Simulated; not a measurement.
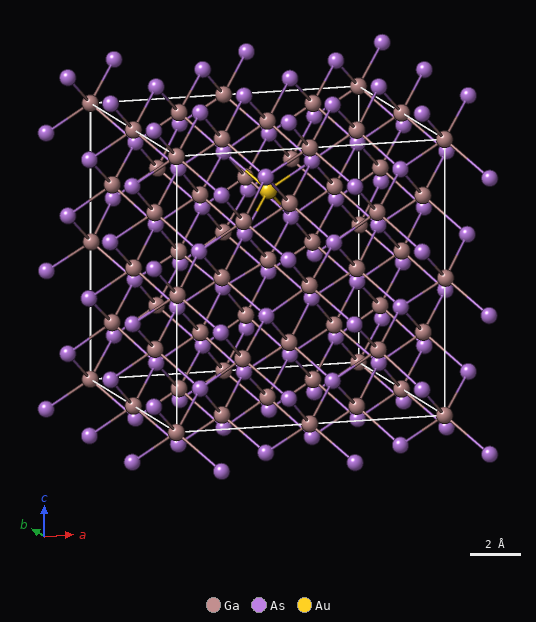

Figure 1. The structure as given in the input (ball-and-stick view of the cell of the calculation, seen slightly off an axis; bonded neighbours outside the cell are drawn too). An atom can appear more than once, as a periodic image.

**Ga32AuAs32: geometry relaxation (part 1 of 2)**

The run: geometry relaxation of Ga32AuAs32 (defect cell, 65 atoms in the cell). Method and program: DFT, PBEsol, PAW, plane waves.

**Input**
```yaml
crystal:
  lattice:
    - [11.320000, 0.000000, 0.000000]
    - [0.000000, 11.320000, 0.000000]
    - [0.000000, 0.000000, 11.320000]
  atoms:
    - { symbol: Ga, position: [0.999618, 0.000791, 0.999613] }
    - { symbol: Ga, position: [0.003049, 0.999092, 0.497438] }
    - { symbol: Ga, position: [0.999299, 0.498891, 0.999902] }
    - { symbol: Ga, position: [0.999470, 0.496695, 0.500389] }
    - { symbol: Ga, position: [0.496855, 0.000670, 0.000442] }
    - { symbol: Ga, position: [0.495811, 0.000555, 0.501746] }
    - { symbol: Ga, position: [0.499700, 0.500330, 0.001044], spin: 0.091 }
    - { symbol: Ga, position: [0.501927, 0.497446, 0.498594], spin: 0.091 }
    - { symbol: Ga, position: [0.250598, 0.252470, 0.999269] }
    - { symbol: Ga, position: [0.249003, 0.248202, 0.497931] }
    - { symbol: Ga, position: [0.250420, 0.751131, 0.998970] }
    - { symbol: Ga, position: [0.249042, 0.750846, 0.495854] }
    - { symbol: Ga, position: [0.752468, 0.250063, 0.000501] }
    - { symbol: Ga, position: [0.752989, 0.250924, 0.499107] }
    - { symbol: Ga, position: [0.749792, 0.750639, 0.001362] }
    - { symbol: Ga, position: [0.747623, 0.750745, 0.499019] }
    - { symbol: Ga, position: [0.246902, 0.001466, 0.251854] }
    - { symbol: Ga, position: [0.249322, 0.998597, 0.749069] }
    - { symbol: Ga, position: [0.249710, 0.500965, 0.250439] }
    - { symbol: Ga, position: [0.249821, 0.504472, 0.748809], spin: 0.091 }
    - { symbol: Ga, position: [0.753698, 0.003767, 0.252134] }
    - { symbol: Ga, position: [0.748363, 0.998864, 0.751847] }
    - { symbol: Ga, position: [0.747880, 0.497112, 0.247768] }
    - { symbol: Ga, position: [0.750293, 0.501481, 0.748610], spin: 0.091 }
    - { symbol: Ga, position: [0.001404, 0.253221, 0.252731] }
    - { symbol: Ga, position: [0.999135, 0.250798, 0.748408] }
    - { symbol: Ga, position: [0.001101, 0.752679, 0.253212] }
    - { symbol: Ga, position: [0.001178, 0.750216, 0.752644] }
    - { symbol: Ga, position: [0.500438, 0.251400, 0.246874] }
    - { symbol: Ga, position: [0.502136, 0.249872, 0.750956], spin: 0.091 }
    - { symbol: Ga, position: [0.499517, 0.750208, 0.249831] }
    - { symbol: Ga, position: [0.497932, 0.750115, 0.750456], spin: 0.091 }
    - { symbol: As, position: [0.128024, 0.125021, 0.126192] }
    - { symbol: As, position: [0.123385, 0.123318, 0.623764] }
    - { symbol: As, position: [0.124298, 0.624078, 0.123984] }
    - { symbol: As, position: [0.123494, 0.626272, 0.625051] }
    - { symbol: As, position: [0.622516, 0.127403, 0.123339] }
    - { symbol: As, position: [0.626827, 0.123214, 0.624792] }
    - { symbol: As, position: [0.623600, 0.625334, 0.123280] }
    - { symbol: As, position: [0.627264, 0.624776, 0.622404], spin: 0.091 }
    - { symbol: As, position: [0.371359, 0.373086, 0.124146] }
    - { symbol: As, position: [0.374921, 0.376501, 0.624108], spin: 0.091 }
    - { symbol: As, position: [0.378084, 0.874020, 0.122638] }
    - { symbol: As, position: [0.375443, 0.871506, 0.625726] }
    - { symbol: As, position: [0.874105, 0.374111, 0.125772] }
    - { symbol: As, position: [0.872993, 0.375788, 0.624634] }
    - { symbol: As, position: [0.875454, 0.875522, 0.123718] }
    - { symbol: As, position: [0.875541, 0.874843, 0.623494] }
    - { symbol: As, position: [0.373329, 0.120167, 0.375016] }
    - { symbol: As, position: [0.372928, 0.125086, 0.878484] }
    - { symbol: As, position: [0.373625, 0.625215, 0.381742] }
    - { symbol: As, position: [0.376346, 0.624398, 0.873255], spin: 0.091 }
    - { symbol: As, position: [0.875868, 0.124281, 0.375952] }
    - { symbol: As, position: [0.874567, 0.123883, 0.875289] }
    - { symbol: As, position: [0.874231, 0.625417, 0.372058] }
    - { symbol: As, position: [0.876124, 0.626346, 0.874173] }
    - { symbol: As, position: [0.122233, 0.373550, 0.374694] }
    - { symbol: As, position: [0.127050, 0.375206, 0.876621] }
    - { symbol: As, position: [0.124366, 0.872997, 0.377720] }
    - { symbol: As, position: [0.127215, 0.874004, 0.874687] }
    - { symbol: As, position: [0.624153, 0.375298, 0.376121] }
    - { symbol: As, position: [0.625411, 0.374788, 0.873065], spin: 0.091 }
    - { symbol: As, position: [0.623979, 0.877307, 0.375537] }
    - { symbol: As, position: [0.624661, 0.872371, 0.875715] }
    - { symbol: Au, position: [0.502529, 0.499581, 0.750296], spin: 0.091 }
  symmetry: { detect: false }
kpoints:
  mp_grid: { grid: [1, 1, 1], shift: [0.25, 0.25, 0.25] }
hamiltonian:
  xc: pbesol
magnetization:
  spin_polarized: true
scf:
  occupations: { method: fermi_dirac, width: 0.01 }
relax:
  f_tol: 0.03
  max_steps: 80
  escape_saddle: false
  adjacent_minimum: "off"
output:
  forces: true
  eigenvalues: true
  populations: true
```

Command:
```bash
dft run in.yaml --threads 5 --pin off --max-ram 61750MiB --runs-dir r --events-out ev --progress --plain --backend cuda --devices 0, --max-vram 37GiB
```

**Output**
```
Pseudopotentials: kind: paw
Functional definition: PBEsol
  exchange = pbesol_x
  correlation = pbesol_c
Crystal: 65 atoms, lattice volume = 1450.572 Å³
Basis set: ecut = 420 eV, 28353 PW (Γ), exchange–correlation on 160×160×160 points (8 copies of the dense FFT grid, shifted against one another)
Bands: 550, of which v1, the nominal top of the filled ones, is band 458 counted from 1 (457 counted from 0)
Symmetry: 1 space group operations
k-points: 1
Non-local potential: Ga, projectors of the file, l = 0: 2, l = 1: 2, l = 2: 3, l = 3: 1
Non-local potential: As, projectors of the file, l = 0: 2, l = 1: 2, l = 2: 3, l = 3: 1
Non-local potential: Au, projectors of the file, l = 0: 3, l = 1: 2, l = 2: 2, l = 3: 1
PAW form: soft (Blöchl's): semilocal exchange-correlation on the pseudo side does not see the compensation charge
PAW frozen core: Ga, regenerated for the run's functional, and the local potential with it (the file was generated under x = pbe(κ = 0.804, μ = 0.2195149727645171), c = pbe(β = 0.06672455060314922))
PAW frozen core: As, regenerated for the run's functional, and the local potential with it (the file was generated under x = pbe(κ = 0.804, μ = 0.2195149727645171), c = pbe(β = 0.06672455060314922))
PAW frozen core: Au, regenerated for the run's functional, and the local potential with it (the file was generated under x = pbe(κ = 0.804, μ = 0.2195149727645171), c = pbe(β = 0.06672455060314922))
PAW one-centre angular grid: Ga, 590 points (default); XC on 64 Gauss nodes
PAW one-centre angular grid: As, 590 points (default); XC on 64 Gauss nodes
PAW one-centre angular grid: Au, 590 points (default); XC on 64 Gauss nodes
Initial density: superposition of atomic densities (chi_scale 0.1, normalization cell, long waves kept (reshape's long-wave potential 0.35 eV rms))
Starting moments: Σ|m| = 1.001 μB on 11 of 65 sites
Initial wavefunctions: pseudopotential atomic-orbital guess
Functional: x = pbesol(κ = 0.804, μ = 0.12345679012345678), c = pbesol(β = 0.046)
SCF iter   1: F=—  HF=-286847.771288 eV  |F-HF|=—  |Δ(HF+E_count)|=         —  Δρ=4.86e-2 (↑4.86e-2 ↓4.86e-2)  dr2=4.94e2  dr2_m=1.41e-1  M=0.402 μB ∫|m|=0.428 μB  β_m=0.30  ethr=3.10e-3  ⟨swp⟩=6.0  Hψ=3664  notcnv=0
preconditioner: auto → Kerker (q_TF=auto, 2.527 Å⁻¹)  [metal: Δε(μ)=0.015 eV  Ē_g=13.951 eV  σ=0.010 eV  W_gap=0.36  n_scr=388 (ndim 8)  ℏωp=23.6 eV  f_vac=0.002  D(μ)=50.47/eV (n_scr^D=388)]
spin=Collinear: Kerker preconditioning applied to the charge; magnetization (m = ρ↑ − ρ↓) channel mixes plain (no charge-response kernel on spin).
SCF iter   2: F=—  HF=-286827.008119 eV  |F-HF|=—  |Δ(HF+E_count)|=    2.08e1  Δρ=1.57e-2 (↑1.53e-2 ↓1.57e-2)  dr2=2.22e1  dr2_m=7.48e-2  M=0.144 μB ∫|m|=0.166 μB  β_m=0.30  ethr=3.10e-3  ⟨swp⟩=3.0  Hψ=2382  notcnv=0  defer=158
SCF iter   3: F=—  HF=-286825.387588 eV  |F-HF|=—  |Δ(HF+E_count)|=    1.62e0  Δρ=1.18e-2 (↑1.16e-2 ↓1.18e-2)  dr2=1.50e1  dr2_m=3.72e-2  M=0.148 μB ∫|m|=0.167 μB  β_m=0.30  ethr=2.43e-3  ⟨swp⟩=1.0  Hψ=1266  notcnv=0  defer=158
SCF iter   4: F=—  HF=-286822.825047 eV  |F-HF|=—  |Δ(HF+E_count)|=    2.56e0  Δρ=4.03e-3 (↑4.03e-3 ↓3.57e-3)  dr2=2.73e0  dr2_m=1.85e-2  M=0.168 μB ∫|m|=0.186 μB  β_m=0.30  ethr=1.64e-3  ⟨swp⟩=3.0  Hψ=2194  notcnv=0  defer=174
SCF iter   5: F=—  HF=-286822.632997 eV  |F-HF|=—  |Δ(HF+E_count)|=   1.92e-1  Δρ=2.65e-3 (↑2.65e-3 ↓2.29e-3)  dr2=1.40e0  dr2_m=9.19e-3  M=0.184 μB ∫|m|=0.203 μB  β_m=0.30  ethr=2.98e-4  ⟨swp⟩=2.0  Hψ=1852  notcnv=0  defer=174
Mixer restart at iter 5: flushing history
spin-set hold released at iteration 5 (site moments contracting): the magnetisation degrees of freedom join the quasi-Newton model from the next iteration; the mixer history was flushed
SCF iter   6: F=—  HF=-286822.605159 eV  |F-HF|=—  |Δ(HF+E_count)|=   2.78e-2  Δρ=2.03e-3 (↑2.03e-3 ↓1.80e-3)  dr2=1.11e0  dr2_m=4.59e-3  M=0.202 μB ∫|m|=0.221 μB  β_m=0.65  ethr=1.53e-4  ⟨swp⟩=1.0  Hψ=1266  notcnv=0  defer=174
SCF iter   7: F=—  HF=-286822.529182 eV  |F-HF|=—  |Δ(HF+E_count)|=   7.60e-2  Δρ=5.77e-4 (↑5.68e-4 ↓5.77e-4)  dr2=2.40e-1  dr2_m=3.84e-4  M=0.346 μB ∫|m|=0.381 μB  β_m=0.80  ethr=1.21e-4  ⟨swp⟩=3.0  Hψ=1862  notcnv=0  defer=174
SCF iter   8: F=—  HF=-286822.507246 eV  |F-HF|=—  |Δ(HF+E_count)|=   2.19e-2  Δρ=3.37e-4 (↑3.26e-4 ↓3.37e-4)  dr2=2.90e-2  dr2_m=2.97e-4  M=0.583 μB ∫|m|=0.643 μB  β_m=0.81  ethr=2.62e-5  ⟨swp⟩=3.0  Hψ=1092  notcnv=0  defer=174
SCF iter   9: F=—  HF=-286822.501653 eV  |F-HF|=—  |Δ(HF+E_count)|=   5.59e-3  Δρ=2.89e-4 (↑2.89e-4 ↓2.66e-4)  dr2=9.65e-3  dr2_m=1.97e-4  M=0.739 μB ∫|m|=0.819 μB  β_m=0.70  ethr=3.17e-6  ⟨swp⟩=2.0  Hψ=1858  notcnv=0  defer=174
SCF iter  10: F=—  HF=-286822.502678 eV  |F-HF|=—  |Δ(HF+E_count)|=   1.02e-3  Δρ=1.47e-4 (↑1.39e-4 ↓1.47e-4)  dr2=3.43e-3  dr2_m=1.11e-4  M=0.813 μB ∫|m|=0.907 μB  β_m=0.85  ethr=1.05e-6  ⟨swp⟩=2.0  Hψ=1611  notcnv=0  defer=174
SCF iter  11: F=—  HF=-286822.503458 eV  |F-HF|=—  |Δ(HF+E_count)|=   7.80e-4  Δρ=4.20e-5 (↑4.20e-5 ↓4.13e-5)  dr2=3.75e-4  dr2_m=2.87e-6  M=0.902 μB ∫|m|=1.024 μB  β_m=0.85  ethr=3.74e-7  ⟨swp⟩=2.5  Hψ=1903  notcnv=0  defer=174
SCF iter  12: F=—  HF=-286822.503408 eV  |F-HF|=—  |Δ(HF+E_count)|=   5.04e-5  Δρ=2.75e-5 (↑2.75e-5 ↓2.75e-5)  dr2=1.02e-4  dr2_m=3.66e-6  M=0.907 μB ∫|m|=1.032 μB  β_m=0.77  ethr=4.10e-8  ⟨swp⟩=2.0  Hψ=1834  notcnv=0  defer=174
SCF iter  13: F=—  HF=-286822.503385 eV  |F-HF|=—  |Δ(HF+E_count)|=   2.24e-5  Δρ=1.61e-5 (↑1.49e-5 ↓1.61e-5)  dr2=2.87e-5  dr2_m=1.74e-6  M=0.904 μB ∫|m|=1.028 μB  β_m=0.89  ethr=1.11e-8  ⟨swp⟩=2.0  Hψ=1833  notcnv=0  defer=174
SCF iter  14: F=—  HF=-286822.503390 eV  |F-HF|=—  |Δ(HF+E_count)|=   4.49e-6  Δρ=7.05e-6 (↑7.05e-6 ↓6.74e-6)  dr2=4.10e-6  dr2_m=3.61e-7  M=0.900 μB ∫|m|=1.023 μB  β_m=0.92  ethr=2.46e-9  ⟨swp⟩=11.0  Hψ=5893  notcnv=0
SCF iter  15: F=-286822.503390 eV  HF=-286822.503392 eV  |F-HF|=1.39e-6  |Δ(HF+E_count)|=   2.05e-6  Δρ=3.42e-6 (↑3.42e-6 ↓3.30e-6)  dr2=1.15e-6  dr2_m=2.25e-9  M=0.897 μB ∫|m|=1.018 μB  ethr=4.48e-10  ⟨swp⟩=4.0  Hψ=3624  notcnv=0
SCF 1 converged in 15 iterations: F = -286822.503390 eV  dr2 = 1.15e-6
  greatest PAW one-centre occupation: 1.001 electrons in one spin orbital (limit 2), on the Au atom at site 64 (counted from 0), in its partial waves of l = 0
relax step   1: F+E_penalty+E_count = -286822.50339027 eV  Δ(F+E_penalty+E_count) = +0.000e0 eV  max|allowed force component| = 1.723e0 eV/Å  Δτ_max = 0.0000 Å  (15 SCF iters, dr2 threshold 2.25e-5 eV, accepted)
Initial density: handed on by an earlier stage of this run
Starting moments: Σ|m| = 1.001 μB on 11 of 65 sites; this step starts from the density that it was given
Initial wavefunctions: those handed on with the density
iter 1 solved again at ethr=2.95e-5 eV; its pass at ethr=3.10e-3 eV (dr2=2.70e-1 eV) is discarded
SCF iter   1: F=—  HF=-286823.753161 eV  |F-HF|=—  |Δ(HF+E_count)|=         —  Δρ=3.27e-3 (↑2.81e-3 ↓3.27e-3)  dr2=2.75e-1  dr2_m=1.09e-2  M=0.920 μB ∫|m|=1.035 μB  β_m=0.30  ethr=2.95e-5  ⟨swp⟩=2.0  Hψ=3240  notcnv=0  defer=174
preconditioner: auto → Resta (q_TF=auto, 2.527 Å⁻¹)  ε∞=3.7  [insulator: Δε(μ)=0.064 eV  Ē_g=14.322 eV  σ=0.010 eV  W_gap=0.92  n_scr=388 (ndim 8)  ℏωp=23.6 eV  f_vac=0.071  D(μ)=7.64/eV (n_scr^D=26)  ε∞_Penn≈3.7]
spin=Collinear: Resta preconditioning applied to the charge; magnetization (m = ρ↑ − ρ↓) channel mixes plain (no charge-response kernel on spin).
SCF iter   2: F=—  HF=-286823.730149 eV  |F-HF|=—  |Δ(HF+E_count)|=   2.30e-2  Δρ=2.34e-3 (↑2.00e-3 ↓2.34e-3)  dr2=1.29e-1  dr2_m=5.45e-3  M=0.927 μB ∫|m|=1.043 μB  β_m=0.63  ethr=2.95e-5  ⟨swp⟩=2.0  Hψ=1090  notcnv=0  defer=174
relax step   2: F+E_penalty+E_count = -286823.71433777 eV  Δ(F+E_penalty+E_count) = -1.211e0 eV  max|allowed force component| = 2.190e-1 eV/Å  Δτ_max = 0.1864 Å  (6 SCF iters, dr2 threshold 1.00e-4 eV, accepted)
preconditioner: auto → Resta (q_TF=auto, 2.527 Å⁻¹)  ε∞=3.7  [insulator: Δε(μ)=0.073 eV  Ē_g=14.324 eV  σ=0.010 eV  W_gap=0.95  n_scr=388 (ndim 8)  ℏωp=23.6 eV  f_vac=0.071  D(μ)=4.85/eV (n_scr^D=6)  ε∞_Penn≈3.7]
spin=Collinear: Resta preconditioning applied to the charge; magnetization (m = ρ↑ − ρ↓) channel mixes plain (no charge-response kernel on spin).
SCF iter   6: F=-286823.770952 eV  HF=-286823.770952 eV  |F-HF|=7.31e-8  |Δ(HF+E_count)|=   2.65e-7  Δρ=3.28e-6 (↑3.28e-6 ↓3.20e-6)  dr2=7.01e-7  dr2_m=7.29e-9  M=0.959 μB ∫|m|=1.081 μB  ethr=3.27e-10  ⟨swp⟩=9.0  Hψ=5122  notcnv=0
SCF 3 converged in 6 iterations: F = -286823.770952 eV  dr2 = 7.01e-7
relax step   3: F+E_penalty+E_count = -286823.77095168 eV  Δ(F+E_penalty+E_count) = -5.661e-2 eV  max|allowed force component| = 6.850e-2 eV/Å  Δτ_max = 0.0313 Å  (6 SCF iters, dr2 threshold 3.00e-6 eV, accepted)
SCF iter   1: F=—  HF=-286823.780312 eV  |F-HF|=—  |Δ(HF+E_count)|=         —  Δρ=7.55e-4 (↑6.97e-4 ↓7.55e-4)  dr2=2.32e-2  dr2_m=3.59e-4  M=0.960 μB ∫|m|=1.082 μB  β_m=0.30  ethr=9.33e-6  ⟨swp⟩=4.0  Hψ=3134  notcnv=0  defer=174
preconditioner: auto → Resta (q_TF=auto, 2.527 Å⁻¹)  ε∞=3.7  [insulator: Δε(μ)=0.078 eV  Ē_g=14.320 eV  σ=0.010 eV  W_gap=0.96  n_scr=388 (ndim 8)  ℏωp=23.6 eV  f_vac=0.071  D(μ)=3.96/eV (n_scr^D=6)  ε∞_Penn≈3.7]
spin=Collinear: Resta preconditioning applied to the charge; magnetization (m = ρ↑ − ρ↓) channel mixes plain (no charge-response kernel on spin).
SCF iter   2: F=—  HF=-286823.775132 eV  |F-HF|=—  |Δ(HF+E_count)|=   5.18e-3  Δρ=5.20e-4 (↑4.76e-4 ↓5.20e-4)  dr2=8.09e-3  dr2_m=1.80e-4  M=0.959 μB ∫|m|=1.082 μB  β_m=0.53  ethr=2.53e-6  ⟨swp⟩=2.0  Hψ=2182  notcnv=0  defer=174
SCF iter   3: F=—  HF=-286823.775443 eV  |F-HF|=—  |Δ(HF+E_count)|=   3.11e-4  Δρ=1.13e-4 (↑1.05e-4 ↓1.13e-4)  dr2=3.04e-4  dr2_m=8.68e-6  M=0.958 μB ∫|m|=1.081 μB  β_m=0.63  ethr=8.84e-7  ⟨swp⟩=2.0  Hψ=1850  notcnv=0  defer=174
SCF iter   4: F=—  HF=-286823.773509 eV  |F-HF|=—  |Δ(HF+E_count)|=   1.93e-3  Δρ=2.67e-5 (↑2.67e-5 ↓2.67e-5)  dr2=4.24e-5  dr2_m=3.29e-7  M=0.957 μB ∫|m|=1.080 μB  β_m=0.68  ethr=3.32e-8  ⟨swp⟩=2.0  Hψ=1840  notcnv=0  defer=174
SCF iter   5: F=—  HF=-286823.776049 eV  |F-HF|=—  |Δ(HF+E_count)|=   2.54e-3  Δρ=7.25e-6 (↑7.07e-6 ↓7.25e-6)  dr2=2.69e-6  dr2_m=1.10e-8  M=0.957 μB ∫|m|=1.080 μB  β_m=0.67  ethr=4.63e-9  ⟨swp⟩=2.0  Hψ=1840  notcnv=0  defer=174
SCF iter   6: F=—  HF=-286823.776048 eV  |F-HF|=—  |Δ(HF+E_count)|=   3.71e-7  Δρ=3.32e-6 (↑3.13e-6 ↓3.32e-6)  dr2=4.80e-7  dr2_m=3.68e-9  M=0.957 μB ∫|m|=1.080 μB  β_m=0.68  ethr=2.94e-10  ⟨swp⟩=2.0  Hψ=1808  notcnv=0  defer=174
SCF iter   7: F=-286823.776048 eV  HF=-286823.776048 eV  |F-HF|=2.17e-8  |Δ(HF+E_count)|=   8.95e-8  Δρ=1.10e-6 (↑1.10e-6 ↓1.10e-6)  dr2=8.47e-8  dr2_m=3.24e-10  M=0.957 μB ∫|m|=1.080 μB  ethr=1.09e-11  ⟨swp⟩=10.0  Hψ=5018  notcnv=0
SCF 4 converged in 7 iterations: F = -286823.776048 eV  dr2 = 8.47e-8
relax step   4: F+E_penalty+E_count = -286823.77604847 eV  Δ(F+E_penalty+E_count) = -5.097e-3 eV  max|allowed force component| = 5.890e-2 eV/Å  Δτ_max = 0.0363 Å  (7 SCF iters, accepted)
SCF iter   1: F=—  HF=-286823.776356 eV  |F-HF|=—  |Δ(HF+E_count)|=         —  Δρ=2.77e-4 (↑2.09e-4 ↓2.77e-4)  dr2=1.68e-3  dr2_m=8.17e-5  M=0.958 μB ∫|m|=1.080 μB  β_m=0.30  ethr=3.20e-6  ⟨swp⟩=3.0  Hψ=1570  notcnv=0  defer=174
preconditioner: auto → Resta (q_TF=auto, 2.527 Å⁻¹)  ε∞=3.7  [insulator: Δε(μ)=0.077 eV  Ē_g=14.317 eV  σ=0.010 eV  W_gap=0.96  n_scr=388 (ndim 8)  ℏωp=23.6 eV  f_vac=0.071  D(μ)=4.12/eV (n_scr^D=6)  ε∞_Penn≈3.7]
spin=Collinear: Resta preconditioning applied to the charge; magnetization (m = ρ↑ − ρ↓) channel mixes plain (no charge-response kernel on spin).
SCF iter   2: F=—  HF=-286823.776182 eV  |F-HF|=—  |Δ(HF+E_count)|=   1.74e-4  Δρ=1.95e-4 (↑1.48e-4 ↓1.95e-4)  dr2=7.26e-4  dr2_m=4.09e-5  M=0.958 μB ∫|m|=1.081 μB  β_m=0.60  ethr=1.84e-7  ⟨swp⟩=2.0  Hψ=1400  notcnv=0  defer=174
SCF iter   3: F=—  HF=-286823.776085 eV  |F-HF|=—  |Δ(HF+E_count)|=   9.66e-5  Δρ=2.39e-5 (↑2.12e-5 ↓2.39e-5)  dr2=2.33e-5  dr2_m=5.28e-7  M=0.959 μB ∫|m|=1.081 μB  β_m=0.67  ethr=7.94e-8  ⟨swp⟩=2.0  Hψ=1840  notcnv=0  defer=174
SCF iter   4: F=—  HF=-286823.778612 eV  |F-HF|=—  |Δ(HF+E_count)|=   2.53e-3  Δρ=6.51e-6 (↑6.51e-6 ↓6.23e-6)  dr2=3.80e-6  dr2_m=2.22e-8  M=0.959 μB ∫|m|=1.082 μB  β_m=0.70  ethr=2.54e-9  ⟨swp⟩=2.0  Hψ=1833  notcnv=0  defer=174
SCF iter   5: F=—  HF=-286823.778612 eV  |F-HF|=—  |Δ(HF+E_count)|=   3.39e-7  Δρ=2.17e-6 (↑2.08e-6 ↓2.17e-6)  dr2=2.72e-7  dr2_m=3.13e-9  M=0.959 μB ∫|m|=1.082 μB  β_m=0.71  ethr=4.15e-10  ⟨swp⟩=2.0  Hψ=1831  notcnv=0  defer=174
SCF iter   6: F=-286823.778612 eV  HF=-286823.778612 eV  |F-HF|=1.62e-8  |Δ(HF+E_count)|=   9.90e-9  Δρ=9.63e-7 (↑9.12e-7 ↓9.63e-7)  dr2=4.92e-8  dr2_m=5.76e-10  M=0.959 μB ∫|m|=1.082 μB  ethr=1.09e-11  ⟨swp⟩=9.0  Hψ=4289  notcnv=0
SCF 5 converged in 6 iterations: F = -286823.778612 eV  dr2 = 4.92e-8
relax step   5: F+E_penalty+E_count = -286823.77861200 eV  Δ(F+E_penalty+E_count) = -2.564e-3 eV  max|allowed force component| = 1.564e-2 eV/Å  Δτ_max = 0.0126 Å  (6 SCF iters, accepted)
```

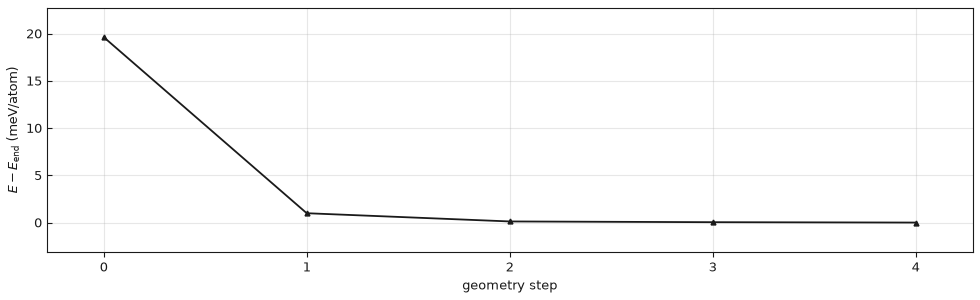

Figure 2. Progress of the relaxation, step by step (the first geometry is step 0 here and step 1 in the log).

The PBEsol relaxation behind this (65 atoms in its input) took 17 s on one NVIDIA H100 GPU, with 5 threads of AMD EPYC 7R13. The host was shared, and the program was a development build.
